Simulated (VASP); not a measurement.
# Zr: a series in biaxial strain in the (0001) plane

Wanted: the elastic response of Zr to biaxial strain in the (0001) plane, with a fit that predicts a row left out.

Method: PBEsol; plane waves and PAW (Zr_sv), in the first sound run; inputs show where later runs differ, in VASP 6.6.1.

**1. Starting point**

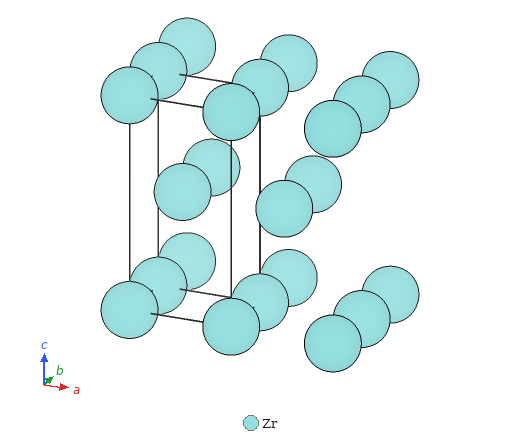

The starting structure, seen slightly off an axis (zirconium light teal). 2×2×1 cells are drawn. Some periodic images of atoms are drawn too.

Coordinates:

```xyz
2
Lattice="3.2300 0.0000 0.0000 -1.6150 2.7973 0.0000 0.0000 0.0000 5.1454" Properties=species:S:1:pos:R:3 pbc="T T T"
Zr    0.0000    0.0000    0.0000
Zr    0.0000    1.8648    2.5727
```

**2. Relax the crystal, PBEsol**

The series starts from the cell that this level prefers, so that zero strain is near zero stress.

This step took 2 runs in a row; the last is shown.

Level: PBEsol; plane waves and PAW (Zr_sv).

INCAR reads:

```
SYSTEM = Zr
PREC = Accurate
ENCUT = 450
EDIFF = 1E-07
NELM = 120
ISMEAR = 1
SIGMA = 0.15
LREAL = .FALSE.
ALGO = Normal
GGA = PS
NBANDS = 18
LASPH = .TRUE.
LORBIT = 11
LWAVE = .FALSE.
LCHARG = .FALSE.
KPAR = 8
IBRION = 2
NSW = 40
ISIF = 3
EDIFFG = -0.005
POTIM = 0.4
```

POSCAR reads:

```
Zr
1.0
    3.1865302489      0.0000000000      0.0000000000
   -1.5932651245      2.7596161455      0.0000000000
    0.0000000000      0.0000000000      5.1152857861
Zr
2
Direct
    0.0000000000      0.0000000000      0.0000000000
    0.3333333333      0.6666666667      0.5000000000
```

KPOINTS reads:

```
Automatic mesh
0
Gamma
21 21 12
0 0 0
```

Potentials, in the order of the species: Zr_sv (PBE family, release 64).

Run with:

```bash
$ mpirun -np 8 vasp_std
```

What it wrote:

```text
[banner, memory and clock lines left out]
running    8 mpi-ranks, on    1 nodes
[...]
|                                                                             |
|           W    W    AA    RRRRR   N    N  II  N    N   GGGG   !!!           |
|           W    W   A  A   R    R  NN   N  II  NN   N  G    G  !!!           |
|           W    W  A    A  R    R  N N  N  II  N N  N  G       !!!           |
|           W WW W  AAAAAA  RRRRR   N  N N  II  N  N N  G  GGG   !            |
|           WW  WW  A    A  R   R   N   NN  II  N   NN  G    G                |
|           W    W  A    A  R    R  N    N  II  N    N   GGGG   !!!           |
|                                                                             |
|     For optimal performance we recommend to set                             |
|       NCORE = 2 up to number-of-cores-per-socket                            |
|     NCORE specifies how many cores store one orbital (NPAR=cpu/NCORE).      |
|     This setting can greatly improve the performance of VASP for DFT.       |
[...]
|     You enforced a specific xc type in the INCAR file but a different       |
|     [... a line on the potential file left out ...]
|     I HOPE YOU KNOW WHAT YOU ARE DOING!                                     |
|                                                                             |

 LDA part: xc-table for (Slater+PW92), standard interpolation
 POSCAR, INCAR and KPOINTS ok, starting setup
[...]
entering main loop
       N       E                     dE             d eps       ncg     rms          rms(c)
DAV:   1     0.197823158030E+03    0.19782E+03   -0.12550E+04 12096   0.121E+03
DAV:   2    -0.644025933847E+01   -0.20426E+03   -0.20107E+03 14434   0.359E+02
DAV:   3    -0.186972990405E+02   -0.12257E+02   -0.12140E+02 21582   0.654E+01
DAV:   4    -0.189434571600E+02   -0.24616E+00   -0.24585E+00 14444   0.939E+00
[...]
DAV:  10    -0.181625253563E+02    0.25882E-04   -0.47997E-05 17712   0.411E-02    0.242E-02
DAV:  11    -0.181625263008E+02   -0.94457E-06   -0.96470E-06 13460   0.362E-02    0.234E-03
DAV:  12    -0.181625263133E+02   -0.12445E-07   -0.34259E-07 12476   0.399E-03
   1 F= -.18162526E+02 E0= -.18163124E+02  d E =-.181625E+02
[...]
reached required accuracy - stopping structural energy minimisation
```

The job ended after 12 s (8 MPI ranks of Intel Xeon 6975P-C (Granite Rapids), shared host; peak memory 2.3 GiB).

The logs omit lines about the potential files and the build; timing stands in the text.

Parts of OUTCAR (step 2):

```text
  Total       -0.0052079     -0.0052079      0.0064342      0.0000000      0.0000000     -0.0000000
  in kB       -0.1854967     -0.1854967      0.2291742      0.0000000      0.0000000     -0.0000000
  external PRESSURE =      -0.0472731 kB  Pullay stress =       0.0000000 kB

 POSITION                                       TOTAL-FORCE (eV/Angst)
 -----------------------------------------------------------------------------------
      0.00000      0.00000      0.00000         0.000000     -0.000000      0.000000
     -0.00000      1.83974      2.55764        -0.000000      0.000000      0.000000
 -----------------------------------------------------------------------------------
    total drift:                                0.000000     -0.000000     -0.000000

  FREE ENERGIE OF THE ION-ELECTRON SYSTEM (eV)
  ---------------------------------------------------
  free  energy   TOTEN  =       -18.1625263133 eV

  energy  without entropy=      -18.1643181203  energy(sigma->0) =      -18.16312358

 reached required accuracy - stopping structural energy minimisation

[... 3 further parts left out ...]
[key lines of the parts left out:]
E-fermi :   9.2703
```

This run gave:

* energy(sigma→0) of the program: -18.1631 eV
* stress, compression positive: xx, yy, zz -0.02, -0.02, 0.02 GPa
* volume: 44.982 Å³
* ionic steps: 1

**3. Strain along the normal, PBEsol**

One member in full: the plane is strained by -1.5 %, and the strain along the normal is moved by secant steps until the normal stress is under 0.012 GPa or five steps are spent; the atoms relax at each step.

This step took 3 runs, each at a new trial strain with the atoms of the one before; the last is shown.

Level: PBEsol; plane waves and PAW (Zr_sv).

Changes to INCAR since step 2:

```diff
@@ -15,7 +15,7 @@
 LCHARG = .FALSE.
-KPAR = 8
-IBRION = 2
-NSW = 40
-ISIF = 3
-EDIFFG = -0.005
-POTIM = 0.4
+KPAR = 2
+IBRION = 1
+NSW = 25
+ISIF = 2
+EDIFFG = -0.004
+POTIM = 0.3
```

POSCAR reads:

```
Zr
1.0
    3.1387322950      0.0000000000      0.0000000000
   -1.5693661480      2.7182219030      0.0000000000
    0.0000000000      0.0000000000      5.1833831160
Zr
2
Direct
    0.0000000000      0.0000000000      0.0000000000
    0.3333333333      0.6666666667      0.5000000000
```

KPOINTS is that of step 2.

Run with:

```bash
$ mpirun -np 2 vasp_std
```

What it wrote:

```text
[banner, memory and clock lines left out]
running    2 mpi-ranks, on    1 nodes
[...]
[... a notice as in an earlier step ...]

 LDA part: xc-table for (Slater+PW92), standard interpolation
 POSCAR, INCAR and KPOINTS ok, starting setup
[...]
entering main loop
       N       E                     dE             d eps       ncg     rms          rms(c)
DAV:   1     0.196696080657E+03    0.19670E+03   -0.12548E+04 12096   0.121E+03
DAV:   2    -0.633806246369E+01   -0.20303E+03   -0.19988E+03 14352   0.359E+02
DAV:   3    -0.186695234475E+02   -0.12331E+02   -0.12201E+02 21776   0.652E+01
DAV:   4    -0.188995231646E+02   -0.23000E+00   -0.22973E+00 14290   0.932E+00
[...]
DAV:  10    -0.181527956514E+02    0.26609E-04   -0.42884E-05 17544   0.402E-02    0.246E-02
DAV:  11    -0.181527974943E+02   -0.18429E-05   -0.92127E-06 13412   0.353E-02    0.212E-03
DAV:  12    -0.181527974411E+02    0.53200E-07   -0.40468E-07 13062   0.424E-03
   1 F= -.18152797E+02 E0= -.18153068E+02  d E =-.181528E+02
 BRION: g(F)=  0.257E-48 g(S)=  0.000E+00
 reached required accuracy - stopping structural energy minimisation
```

Wall time 35 s (2 MPI ranks); peak memory 0.56 GiB; 54 s of CPU time.

OUTCAR, selected parts (step 3):

```text
  Total        0.6303473      0.6303473     -0.0004229     -0.0000000     -0.0000000      0.0000000
  in kB       22.8369441     22.8369441     -0.0153220     -0.0000000     -0.0000000      0.0000000
  external PRESSURE =      15.2195221 kB  Pullay stress =       0.0000000 kB

 POSITION                                       TOTAL-FORCE (eV/Angst)
 -----------------------------------------------------------------------------------
      0.00000      0.00000      0.00000        -0.000000      0.000000      0.000000
     -0.00000      1.81215      2.59169         0.000000     -0.000000      0.000000
 -----------------------------------------------------------------------------------
    total drift:                                0.000000     -0.000000     -0.000000

  FREE ENERGIE OF THE ION-ELECTRON SYSTEM (eV)
  ---------------------------------------------------
  free  energy   TOTEN  =       -18.1527974411 eV

  energy  without entropy=      -18.1536077419  energy(sigma->0) =      -18.15306754

[... 2 parts as in an earlier step ...]

[... 2 further parts left out ...]
[key lines of the parts left out:]
E-fermi :   9.4463
```

This run gave:

* energy(sigma→0) of the program: -18.1531 eV
* stress, compression positive: xx, yy, zz 2.28, 2.28, 0.00 GPa
* ionic steps: 1

**4. All members**

The other members went through these steps as far as the tables show, with the same cutoff and, step by step, the same mesh; 26 runs are not shown. The session took 0.62 core hours (wall time by ranks) on a shared machine.

```
in-plane strain (%)  strain along the normal (%)  in-plane stress, tension positive (GPa)  energy above the unstrained row (meV/atom)
             -2.000                        1.821                                   -2.984                                       8.795
             -1.500                        1.331                                   -2.284                                       5.028
             -1.000                        0.870                                   -1.540                                       2.268
             -0.500                        0.433                                   -0.764                                       0.576
                  0                        0.009                                    0.025                                       0.000
              0.500                       -0.392                                        ?                                           ?
              1.000                       -0.786                                    1.607                                       2.229
              1.500                       -1.170                                    2.379                                       5.010
              2.000                       -1.549                                    3.138                                       8.873
```

**5. A fit to the known rows**

A least-squares parabola through the 8 rows shown, with e the strain in %: stress = 0.01499 e² + 1.544 e + 0.01607 (GPa), r.m.s. residual 0.022 GPa.

For the withheld row, e = 0.5, the fit gives 0.792 GPa.

**6. Prediction against calculation**

The calculation gives 0.821 GPa, so the prediction is 0.029 GPa too low, within twice the residual of the fit.

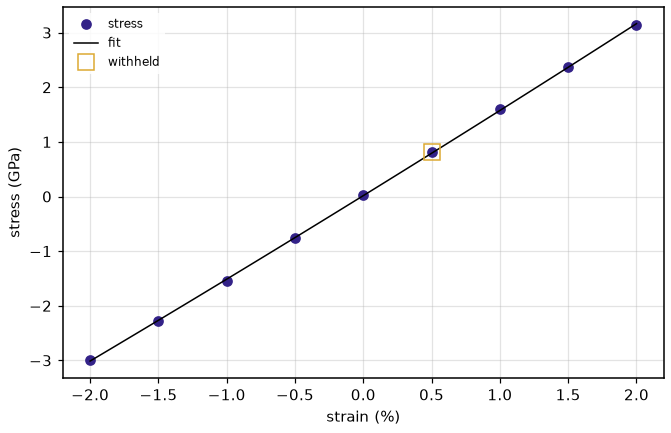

The rows, the fit and the withheld row.

Slopes at zero strain, from cubics through all rows: strain ratio -0.823, stress over strain 159 GPa. For (0001) the ratio is −2C₁₃/C₃₃.

**7. What came out**

* error of the predicted stress: -0.029 GPa
* ratio of normal to in-plane strain: -0.823
* biaxial modulus: 159 GPa

What this shows: As a check, the curvature of the energy gives 161 GPa for the same modulus (energy per volume = M × strain²), 1 % from the slope of the stress. These are static values: temperature and zero-point motion are left out. In a metal the slopes also depend on mesh and smearing, which were held through the series.

[Lines on the potential files, build, host, timing and source positions are cut from VASP's logs without a mark.]

[Logs are printed without paths, hosts, clocks, repeated set-up lines and the standing remarks that a program may print on its own settings, such as how far it seeks lower states.]

[Hosts, paths, dates, database ids (printed as entryN), source tags and the programs' standing remarks are cut or masked in the printed files.]

[In band tables of VASP the shares of atoms and orbitals are scaled to a sum of 1 inside the atoms' spheres.]
